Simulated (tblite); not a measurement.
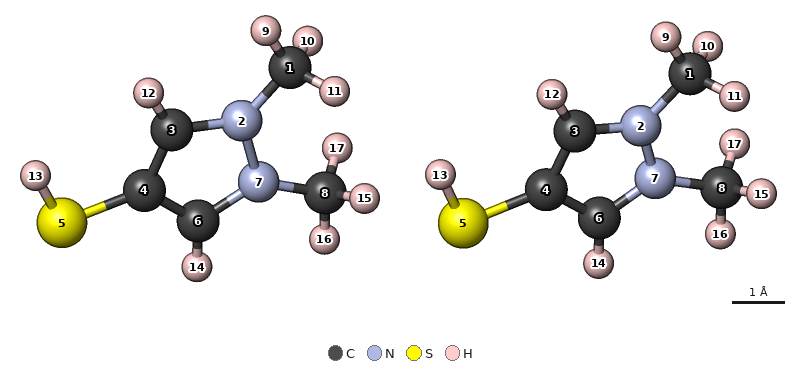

Two geometries of C5H9N2S (charge +1), drawn at one scale. One is the start of a relaxation, the other its converged end. The picture is a ball-and-stick view, seen at a tilt.

Level of theory: tblite, GFN2-xTB geometry optimisation, gas phase. 

Q: Which of the two is the end point?

A: The right one is the relaxed one. H16 moves most after the best rigid fit: 0.16 Å. By element the largest moves are H 0.16 Å, C 0.15 Å, N 0.12 Å, S 0.04 Å. Near-neighbour distances that change, for instance: N2–N7 1.552 → 1.338 Å, N2–C3 1.423 → 1.340 Å, C6–N7 1.400 → 1.336 Å, C3–C4 1.442 → 1.394 Å. Among the angles between lasting bonds that change: C4–S5–H13 100.0° → 95.5°, C3–C4–S5 126.2° → 129.6°, C3–C4–C6 108.2° → 104.8°. The energy falls by 25.6 kcal/mol in 31 geometry steps. The run took 0.22 s on 1 thread of Arm Neoverse V1 (shared host).
